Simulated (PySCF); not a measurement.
**C$_{5}$H$_{6}$S$_{2}$Si (SMILES C#CC(=C=S)[SiH2]SC): density, localisation and related maps**

```yaml
atoms:
  - { symbol: C, position_ang: [-3.5278, -1.2773, -0.5345] }
  - { symbol: C, position_ang: [-2.6520, -0.4677, -0.3948] }
  - { symbol: C, position_ang: [-1.5826, 0.4268, -0.2303] }
  - { symbol: C, position_ang: [-1.7010, 1.7030, 0.0054] }
  - { symbol: S, position_ang: [-1.7131, 3.2291, 0.2923] }
  - { symbol: Si, position_ang: [0.1289, -0.3602, -0.3998] }
  - { symbol: S, position_ang: [1.5659, 1.0994, 0.2148] }
  - { symbol: C, position_ang: [3.0769, 0.1019, 0.0384] }
  - { symbol: H, position_ang: [-4.3136, -1.9609, -0.6517] }
  - { symbol: H, position_ang: [0.2138, -1.5270, 0.4780] }
  - { symbol: H, position_ang: [0.3822, -0.7336, -1.7925] }
  - { symbol: H, position_ang: [3.0229, -0.7620, 0.6928] }
  - { symbol: H, position_ang: [3.1923, -0.2092, -0.9948] }
  - { symbol: H, position_ang: [3.9066, 0.7372, 0.3294] }
```

Geometry: GFN2-xTB.

All numbers below come from CAM-B3LYP/def2-SVPD, SCF density, gas phase in PySCF.

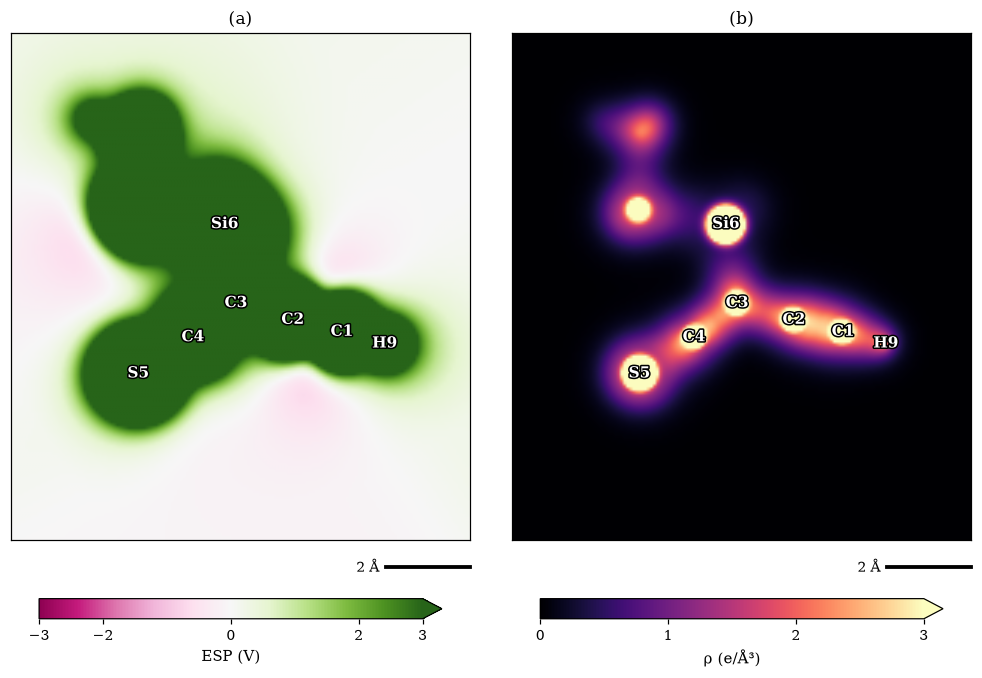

Figure 1. (a) molecular electrostatic potential; (b) electron density on the plane of atoms C2, C3 and Si6.

### What does the map show?

- Atoms in the plane: C, S, Si and H.
- C–C (1.20 Å): ρ is about 2.7 e/Å³ halfway.
- C–S (1.55 Å): the density is about 1.8 e/Å³ at the midpoint.
- C–Si (1.89 Å): ρ is about 0.89 e/Å³ halfway.
- C–H (1.05 Å): ρ at the midpoint is about 2.1 e/Å³.
- C–C (1.30 Å): ρ at the midpoint is about 2.4 e/Å³.
- In this plane, outside the dense part of the molecule, the potential is most negative (−0.7 V) near C1.

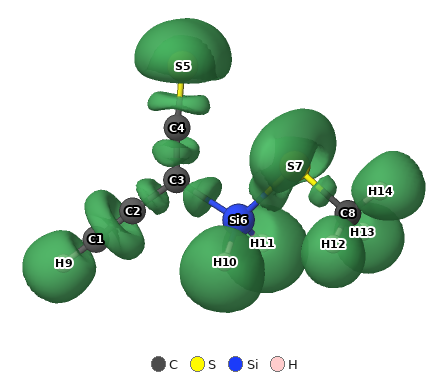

Figure 2. Isosurface of the electron localisation function at 0.8 (green), seen at a tilt. Core shells and regions of very low density are left out.

### Where are the electrons localised?

At this value the surface marks out three regions between bonded C–C atoms (shared pairs), two regions between bonded C–S atoms (shared pairs), one region between bonded C–Si atoms (shared pairs), six regions around hydrogen nuclei, one region on S in which the atom's valence shell and bonds are merged and one ring or bowl of non-bonding electrons around S. Profiles from the grid: C–C (1.20 Å): the ELF peaks at about 0.80 between the atoms (a multiple bond). C–S (1.55 Å): the ELF peaks at about 0.90 between the atoms (a covalent bond).

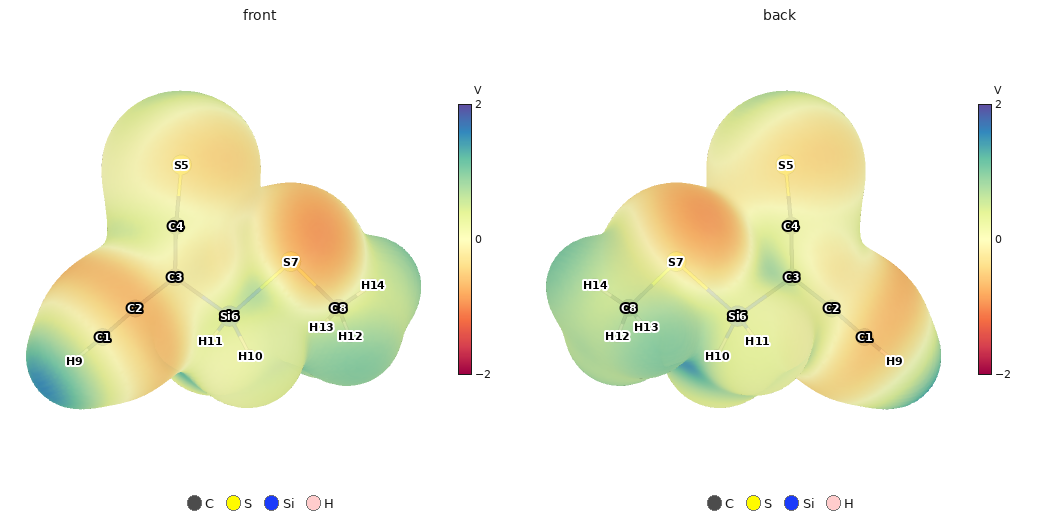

Figure 3. The electrostatic potential painted on the density surface at 0.002 e/bohr³, seen from the front and from behind; red is negative and blue positive.

### Which sites attract a positive test charge, and which a negative one?

A positive charge is drawn to the negative regions and a negative charge to the positive ones. The most negative region (about −0.9 V) lies over S7, the most positive (about +1.5 V) over Si6 and H9.

### What dipole moment does the calculation give?

Its dipole moment is 1.95 D.

Cost: the TDDFT CAM-B3LYP/def2-SVPD run behind this (14 atoms in its input) needed 2 min of wall time on one thread of Arm Neoverse N1, with a peak memory of 1.1 GiB. The host was shared, so the time is rough.
